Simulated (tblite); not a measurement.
# Geometry relaxation of CH9BSi2Sn (part 1 of 2)

- system: CH9BSi2Sn, SMILES [SiH3][BH][Sn][CH2][SiH3]
- method: GFN2-xTB geometry optimisation, gas phase (tblite 0.8.0)

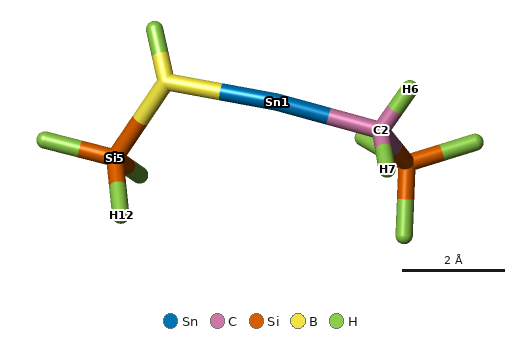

*The starting structure (stick view, seen at a tilt; atoms are numbered from 1 in the order of the input). Sticks mark near contacts.*

### The input
```
{"job": {"kind": "relax", "xc": "GFN2-xTB", "basis": "xTB"}, "charge": 0, "multiplicity": 1}
Sn     1.466517     1.005339     1.401402
C      1.240918     0.718868     3.479011
Si    -0.225149    -0.358389     3.799395
B      1.315068     1.116992    -0.845398
Si    -0.384295     1.720066    -1.557996
H      2.081276     0.264953     3.859370
H      1.089798     1.650705     3.941597
H     -0.498225    -1.125053     2.657875
H     -1.345118     0.449930     4.112919
H      0.058727    -1.208117     4.898119
H      1.847725     0.296271    -1.411611
H     -0.749736     2.954765    -0.983869
H     -0.295636     1.870036    -2.962882
H     -1.388781     0.759222    -1.275198
```

The first line tells a small driver script what to run in tblite; the rest is the geometry in Å.

Machine: 1 CPU thread, shared host.

Launch command:
```bash
OMP_NUM_THREADS=1 python <driver script> task.json out
```

### The program's output
```
step      E/eV     max force
  0    -363.82182    4.398
  1    -364.33983    2.967
  2    -364.67801    1.231
  3    -364.71408    0.689
  4    -364.78181    0.887
  5    -364.82182    0.804
  6    -364.88513    0.580
  7    -364.91150    0.517
  8    -364.96455    0.607
  9    -364.98243    0.575
 10    -365.01280    0.396
 11    -365.03204    0.354
 12    -365.04975    0.420
 13    -365.06476    0.396
 14    -365.07799    0.344
 15    -365.09296    0.379
 16    -365.11495    0.481
 17    -365.14077    0.667
 18    -365.17030    0.660
 19    -365.20449    0.508
 20    -365.23665    0.625
 21    -365.28053    0.670
 22    -365.34008    0.641
 23    -365.40701    0.652
 24    -365.46013    0.823
 25    -365.47294    0.773
 26    -365.52204    0.549
 27    -365.54874    0.429
 28    -365.60736    0.737
 29    -365.65030    0.951
 30    -365.71776    0.785
 31    -365.75848    0.635
 32    -365.78657    0.312
 33    -365.80134    0.403
 34    -365.82135    0.459
 35    -365.84999    0.370
 36    -365.87275    0.360
 37    -365.89273    0.369
 38    -365.91168    0.452
 39    -365.92777    0.393
 40    -365.94077    0.332
 41    -365.94846    0.323
 42    -365.95847    0.308
 43    -365.96897    0.276
 44    -365.97830    0.227
 45    -365.98401    0.200
 46    -365.98800    0.182
 47    -365.99178    0.170
 48    -365.99656    0.188
 49    -366.00265    0.242
 50    -366.00898    0.328
 51    -366.01344    0.174
 52    -366.01717    0.130
 53    -366.01913    0.107
 54    -366.02072    0.099
 55    -366.02338    0.128
 56    -366.02660    0.175
 57    -366.02998    0.172
 58    -366.03281    0.153
 59    -366.03538    0.163
 60    -366.03808    0.166
 61    -366.04043    0.113
 62    -366.04171    0.075
 63    -366.04214    0.042
 64    -366.04233    0.036
 65    -366.04258    0.045
 66    -366.04298    0.065
 67    -366.04346    0.068
 68    -366.04383    0.040
 69    -366.04402    0.033
 70    -366.04412    0.026
 71    -366.04422    0.028
 72    -366.04439    0.034
 73    -366.04463    0.048
 74    -366.04492    0.046
 75    -366.04512    0.026
 76    -366.04523    0.027
 77    -366.04532    0.027
 78    -366.04546    0.031
 79    -366.04572    0.050
 80    -366.04620    0.079
 81    -366.04687    0.083
 82    -366.04745    0.053
 83    -366.04779    0.045
 84    -366.04807    0.043
 85    -366.04848    0.066
 86    -366.04921    0.088
 87    -366.05046    0.088
 88    -366.05238    0.136
 89    -366.05496    0.198
 90    -366.05820    0.214
 91    -366.06187    0.167
 92    -366.06501    0.196
 93    -366.06662    0.246
 94    -366.06994    0.161
 95    -366.07233    0.115
 96    -366.07628    0.129
 97    -366.07953    0.130
 98    -366.08233    0.113
 99    -366.08392    0.131
100    -366.08536    0.136
101    -366.08719    0.155
102    -366.08921    0.145
103    -366.09155    0.121
104    -366.09252    0.107
105    -366.09357    0.064
106    -366.09413    0.056
107    -366.09471    0.072
108    -366.09545    0.095
109    -366.09628    0.089
110    -366.09690    0.062
111    -366.09729    0.055
112    -366.09761    0.039
113    -366.09785    0.032
114    -366.09806    0.023
115    -366.09817    0.024
116    -366.09832    0.029
117    -366.09845    0.024
118    -366.09857    0.026
119    -366.09868    0.025
120    -366.09878    0.033
121    -366.09889    0.037
122    -366.09905    0.030
123    -366.09925    0.036
124    -366.09947    0.037
125    -366.09969    0.034
126    -366.09990    0.034
127    -366.10010    0.029
128    -366.10031    0.035
129    -366.10052    0.040
130    -366.10076    0.052
131    -366.10105    0.050
132    -366.10136    0.050
133    -366.10161    0.039
134    -366.10179    0.036
135    -366.10195    0.039
136    -366.10214    0.037
137    -366.10233    0.029
138    -366.10249    0.031
139    -366.10262    0.029
140    -366.10276    0.029
141    -366.10293    0.030
142    -366.10311    0.027
143    -366.10326    0.027
144    -366.10339    0.029
145    -366.10352    0.027
146    -366.10369    0.032
147    -366.10392    0.038
148    -366.10422    0.044
149    -366.10461    0.051
150    -366.10511    0.056
151    -366.10575    0.071
152    -366.10656    0.078
153    -366.10698    0.146
154    -366.10838    0.107
155    -366.10950    0.084
156    -366.11175    0.111
157    -366.11257    0.107
158    -366.11343    0.069
159    -366.11423    0.091
160    -366.11508    0.105
161    -366.11573    0.114
162    -366.11660    0.074
163    -366.11743    0.054
164    -366.11800    0.068
165    -366.11855    0.097
166    -366.11903    0.086
167    -366.11977    0.080
168    -366.12041    0.067
169    -366.12138    0.110
170    -366.12234    0.125
171    -366.12342    0.093
172    -366.12399    0.070
173    -366.12453    0.072
174    -366.12499    0.077
175    -366.12602    0.085
176    -366.12674    0.069
177    -366.12742    0.054
178    -366.12760    0.114
179    -366.12843    0.063
180    -366.12904    0.068
181    -366.13022    0.099
182    -366.13066    0.065
183    -366.13114    0.064
184    -366.13183    0.055
185    -366.13224    0.047
186    -366.13275    0.068
187    -366.13306    0.047
188    -366.13327    0.039
189    -366.13344    0.032
190    -366.13361    0.041
191    -366.13387    0.051
192    -366.13414    0.051
193    -366.13434    0.036
194    -366.13446    0.024
195    -366.13454    0.026
196    -366.13461    0.036
197    -366.13472    0.026
198    -366.13489    0.025
199    -366.13500    0.033
200    -366.13515    0.027
201    -366.13515    0.027
202    -366.13564    0.011
203    -366.13581    0.024
204    -366.13589    0.010
205    -366.13592    0.005
```

### Trajectory as extended XYZ (Å, eV, eV/Å), 27 frames, from step=0 to step=205
```
14
Properties=species:S:1:pos:R:3:forces:R:3 step=0 energy=-363.82182
Sn    1.4665    1.0053    1.4014    0.3540   0.0980  -4.3830
C     1.2409    0.7189    3.4790   -1.0840   0.4400   0.1710
Si   -0.2251   -0.3584    3.7994   -0.3560  -0.0960   0.6290
B     1.3151    1.1170   -0.8454   -0.3210   0.3980   1.9540
Si   -0.3843    1.7201   -1.5580    1.2720  -0.3120   0.8290
H     2.0813    0.2650    3.8594    2.0000  -0.8250   0.9400
H     1.0898    1.6507    3.9416    0.0440   1.2310   0.8620
H    -0.4982   -1.1251    2.6579   -0.3890  -0.9410  -1.1490
H    -1.3451    0.4499    4.1129   -0.8430   0.6250   0.1870
H     0.0587   -1.2081    4.8981    0.2010  -0.6600   0.8420
H     1.8477    0.2963   -1.4116    1.0870  -0.7220  -0.1340
H    -0.7497    2.9548   -0.9839   -0.7110   1.2540   0.4160
H    -0.2956    1.8700   -2.9629   -0.0740   0.1520  -1.1860
H    -1.3888    0.7592   -1.2752   -1.1790  -0.6420   0.0220
14
Properties=species:S:1:pos:R:3:forces:R:3 step=8 energy=-364.96455
Sn    1.4638    0.8028    1.1590   -0.2450  -0.2750  -0.0850
C     1.2321    0.7653    3.4959    0.3320   0.1210   0.0060
Si   -0.2529   -0.3647    3.8484   -0.0020  -0.0310  -0.0510
B     1.4334    1.1849   -0.8893    0.4580  -0.1070   0.1040
Si   -0.3809    1.7169   -1.4999    0.1800  -0.0870   0.0180
H     2.1626    0.3208    3.8750   -0.1230  -0.0890  -0.0570
H     1.1639    1.7298    4.0065   -0.1440   0.0040  -0.1590
H    -0.5537   -1.2011    2.6464    0.0330   0.1000   0.2020
H    -1.4254    0.4668    4.1229   -0.0320  -0.0120   0.0230
H     0.0384   -1.2680    4.9622   -0.0350  -0.0180   0.0680
H     2.0658    0.2469   -1.3407   -0.3670   0.4840   0.0020
H    -0.8797    3.0257   -0.9888    0.0280  -0.1980  -0.0150
H    -0.3212    1.8874   -2.9584   -0.0410   0.0670  -0.1040
H    -1.5330    0.8022   -1.3264   -0.0440   0.0420   0.0480
14
Properties=species:S:1:pos:R:3:forces:R:3 step=16 energy=-365.11495
Sn    1.3306    0.5762    1.1504    0.0570  -0.1460  -0.2140
C     1.2507    0.7606    3.4580   -0.0950  -0.1630   0.2410
Si   -0.2471   -0.3451    3.9056   -0.0780  -0.1180  -0.1000
B     1.5068    1.2941   -0.8206    0.0590  -0.4550  -0.1410
Si   -0.3177    1.6962   -1.5194   -0.0370   0.1580   0.0810
H     2.1698    0.3153    3.8684   -0.1690   0.1400  -0.0980
H     1.1561    1.7579    3.8985    0.0620  -0.0850  -0.1800
H    -0.5596   -1.2092    2.7024    0.0060   0.1250   0.3400
H    -1.4468    0.4777    4.1470    0.1800  -0.0920   0.0280
H     0.0245   -1.2678    5.0231   -0.0350   0.1760  -0.0660
H     2.0259    0.3865   -1.4427   -0.0230   0.4460   0.1610
H    -0.8649    2.9500   -0.9771   -0.0500   0.1880   0.0350
H    -0.3268    1.9063   -2.9727    0.0390   0.0000  -0.0840
H    -1.4884    0.8168   -1.3082    0.0840  -0.1730  -0.0020
14
Properties=species:S:1:pos:R:3:forces:R:3 step=24 energy=-365.46013
Sn    1.2066   -0.1657    1.0680    0.3580  -0.1120   0.1620
C     1.2008    0.6660    3.2902   -0.1990  -0.6400  -0.2140
Si   -0.2490   -0.3119    4.0531   -0.1300   0.0660   0.1720
B     1.4475    1.2033   -0.7748   -0.6510   0.4440   0.2370
Si   -0.3047    1.8475   -1.5089    0.2970  -0.3170   0.0430
H     2.1084    0.3524    3.8023    0.1860  -0.0030  -0.1610
H     1.1256    1.7324    3.4156   -0.1000   0.3250  -0.0720
H    -0.6872   -1.2965    3.0621   -0.1730  -0.2880  -0.2240
H    -1.4301    0.5066    4.2973   -0.0060   0.2070   0.0690
H    -0.0145   -1.1366    5.2502    0.2040   0.2470  -0.0140
H     2.2240    1.0222   -1.6267    0.3190  -0.0500   0.0010
H    -0.9256    3.0741   -0.9306    0.1190  -0.3730  -0.2140
H    -0.2873    1.9571   -2.9898   -0.1200   0.1830   0.2120
H    -1.2014    0.6646   -1.2952   -0.1040   0.3100   0.0020
14
Properties=species:S:1:pos:R:3:forces:R:3 step=32 energy=-365.78657
Sn    1.4979   -0.4233    1.0714   -0.0270   0.0260  -0.0030
C     1.1425    0.5449    3.1462   -0.0790   0.0300  -0.2660
Si   -0.3103   -0.3158    4.0385    0.1060   0.0530   0.1420
B     1.4141    1.1720   -0.6809   -0.1950   0.1670  -0.1310
Si   -0.2775    1.7970   -1.5104   -0.0640  -0.0810   0.0790
H     2.0901    0.3183    3.6432   -0.1310   0.0990   0.1650
H     1.0015    1.6304    3.1760    0.1310  -0.2080  -0.1290
H    -0.8421   -1.4014    3.2014   -0.0800  -0.0130  -0.0320
H    -1.3902    0.6157    4.3744    0.0420   0.0340  -0.1480
H     0.1023   -0.9220    5.3088    0.0960  -0.0140  -0.0130
H     2.3609    1.2567   -1.3879   -0.0050   0.0570   0.1950
H    -0.9449    3.0069   -1.0175    0.1050   0.0800   0.2820
H    -0.3475    2.1023   -2.9530    0.1840  -0.1930  -0.0460
H    -1.2838    0.7338   -1.2973   -0.0810  -0.0360  -0.0950
14
Properties=species:S:1:pos:R:3:forces:R:3 step=40 energy=-365.94077
Sn    1.6653   -0.5864    0.9775   -0.1500   0.0570   0.1220
C     1.0994    0.4196    2.9687   -0.0370   0.0040  -0.0550
Si   -0.3003   -0.3053    4.0368   -0.0650   0.0550   0.0740
B     1.3455    1.1715   -0.6026    0.0430  -0.1620   0.0540
Si   -0.3149    1.7546   -1.4866   -0.0120  -0.1840   0.1160
H     1.9752    0.3163    3.6122    0.2150   0.1800  -0.1780
H     0.9137    1.4868    2.8276    0.1110  -0.0910   0.0350
H    -0.9784   -1.4204    3.3839   -0.0360  -0.1510  -0.0670
H    -1.3067    0.7136    4.3286   -0.0300   0.0710  -0.0250
H     0.2525   -0.7583    5.3249   -0.0390  -0.0260  -0.1170
H     2.3576    1.5493   -1.0757   -0.0210   0.1350   0.0300
H    -0.8533    2.9815   -0.8847   -0.0290   0.0560   0.0470
H    -0.2571    2.0559   -2.9291    0.0520  -0.0330   0.0130
H    -1.3854    0.7368   -1.3687   -0.0020   0.0890  -0.0490
14
Properties=species:S:1:pos:R:3:forces:R:3 step=48 energy=-365.99656
Sn    1.6084   -0.6702    0.9745    0.0080  -0.0570  -0.1460
C     1.1005    0.4004    2.9165   -0.0420   0.1010  -0.0450
Si   -0.2982   -0.2872    4.0093    0.0040   0.0530   0.1800
B     1.3588    1.1405   -0.5509   -0.1150  -0.0660   0.0310
Si   -0.3152    1.7055   -1.4338   -0.0210  -0.1100   0.0240
H     2.0152    0.3716    3.5103    0.0720  -0.0170  -0.0090
H     0.9046    1.4525    2.7219   -0.0210   0.0810   0.0070
H    -1.0077   -1.4323    3.4396   -0.0070  -0.0670  -0.1430
H    -1.2885    0.7595    4.2794    0.0310  -0.0020  -0.0380
H     0.2719   -0.7368    5.2870   -0.0150   0.0180  -0.0310
H     2.3252    1.6961   -0.9408   -0.0400  -0.0300   0.0970
H    -0.8169    2.9461   -0.8184   -0.0200   0.0150  -0.0060
H    -0.1819    2.0044   -2.8720    0.0330   0.0250   0.0070
H    -1.4631    0.7654   -1.4100    0.1320   0.0570   0.0720
14
Properties=species:S:1:pos:R:3:forces:R:3 step=56 energy=-366.02660
Sn    1.5907   -0.7597    0.9449   -0.0430   0.0170   0.0390
C     1.0864    0.4112    2.8436    0.0410  -0.0390  -0.0570
Si   -0.2759   -0.2666    3.9828   -0.0590  -0.0460  -0.0150
B     1.3092    1.0852   -0.4764    0.0650  -0.0010   0.0000
Si   -0.3179    1.6738   -1.3990   -0.0320  -0.0480   0.0510
H     2.0223    0.4029    3.3993    0.1370  -0.0430   0.1000
H     0.8851    1.4599    2.6446   -0.0580   0.0760  -0.1180
H    -0.9878   -1.4119    3.3942    0.0430   0.0240  -0.0200
H    -1.2533    0.7943    4.2228   -0.0370   0.0170   0.0250
H     0.2930   -0.7057    5.2619   -0.0020   0.0090  -0.0280
H     2.2433    1.7625   -0.7217    0.0280  -0.0530   0.0660
H    -0.7943    2.9188   -0.7838   -0.0720   0.1060   0.0040
H    -0.1060    1.9822   -2.8231   -0.0230  -0.0020  -0.0330
H    -1.4817    0.7687   -1.3773    0.0110  -0.0150  -0.0140
14
Properties=species:S:1:pos:R:3:forces:R:3 step=64 energy=-366.04233
Sn    1.5410   -0.8222    0.9517    0.0160  -0.0060  -0.0120
C     1.1054    0.4239    2.8144    0.0190  -0.0140  -0.0240
Si   -0.2661   -0.2428    3.9493   -0.0080  -0.0120  -0.0170
B     1.2911    1.0617   -0.4230    0.0140  -0.0020   0.0110
Si   -0.3245    1.6801   -1.3581    0.0010  -0.0060   0.0190
H     2.0445    0.4301    3.3706    0.0090   0.0230   0.0180
H     0.8950    1.4609    2.5586    0.0080   0.0120   0.0080
H    -0.9405   -1.3902    3.3237   -0.0340   0.0070   0.0080
H    -1.2577    0.8033    4.2021   -0.0090  -0.0050  -0.0100
H     0.2928   -0.6958    5.2265    0.0070   0.0050  -0.0130
H     2.2440    1.7409   -0.5700   -0.0240  -0.0140  -0.0110
H    -0.8364    2.9382   -0.7890   -0.0170   0.0120  -0.0010
H    -0.0942    1.9647   -2.7876    0.0030  -0.0060   0.0120
H    -1.4814    0.7629   -1.3564    0.0140   0.0060   0.0110
14
Properties=species:S:1:pos:R:3:forces:R:3 step=72 energy=-366.04439
Sn    1.5628   -0.8378    0.9486    0.0110   0.0000   0.0070
C     1.1136    0.4197    2.8006   -0.0120   0.0030  -0.0020
Si   -0.2673   -0.2409    3.9312    0.0160   0.0140  -0.0150
B     1.2849    1.0528   -0.4058    0.0310   0.0130   0.0060
Si   -0.3267    1.6824   -1.3371   -0.0110  -0.0160  -0.0150
H     2.0460    0.4440    3.3684   -0.0060  -0.0100   0.0020
H     0.8978    1.4534    2.5341   -0.0030   0.0010  -0.0030
H    -0.9623   -1.3842    3.3215    0.0000   0.0040  -0.0110
H    -1.2572    0.8061    4.1865   -0.0020   0.0120  -0.0120
H     0.3038   -0.6839    5.2054   -0.0020  -0.0160   0.0070
H     2.2329    1.7405   -0.5417   -0.0050  -0.0060  -0.0070
H    -0.8499    2.9443   -0.7888   -0.0060   0.0130   0.0160
H    -0.0860    1.9562   -2.7671    0.0100  -0.0020   0.0090
H    -1.4795    0.7630   -1.3432   -0.0190  -0.0090   0.0180
14
Properties=species:S:1:pos:R:3:forces:R:3 step=80 energy=-366.04620
Sn    1.5928   -0.8452    0.9527    0.0060  -0.0130  -0.0020
C     1.1206    0.4264    2.7856   -0.0140   0.0070   0.0190
Si   -0.2712   -0.2335    3.9044    0.0520   0.0300  -0.0520
B     1.2865    1.0465   -0.3864   -0.0370  -0.0230   0.0060
Si   -0.3393    1.6717   -1.3019    0.0480  -0.0100  -0.0010
H     2.0453    0.4556    3.3650    0.0030  -0.0030   0.0080
H     0.9067    1.4589    2.5102   -0.0060  -0.0220   0.0040
H    -0.9701   -1.3650    3.2799   -0.0140  -0.0080  -0.0150
H    -1.2494    0.8249    4.1520   -0.0180   0.0130   0.0140
H     0.2938   -0.6965    5.1738   -0.0120  -0.0060   0.0140
H     2.2296    1.7383   -0.5188    0.0090   0.0360  -0.0180
H    -0.8625    2.9417   -0.7723    0.0010   0.0080   0.0170
H    -0.0708    1.9326   -2.7299   -0.0320  -0.0100  -0.0020
H    -1.4988    0.7592   -1.3015    0.0140   0.0000   0.0080
```

The GFN2-xTB geometry optimisation behind this (14 atoms in its input) took 5.4 s (wall time) on one thread of Arm Neoverse N1. The machine was shared with other jobs.
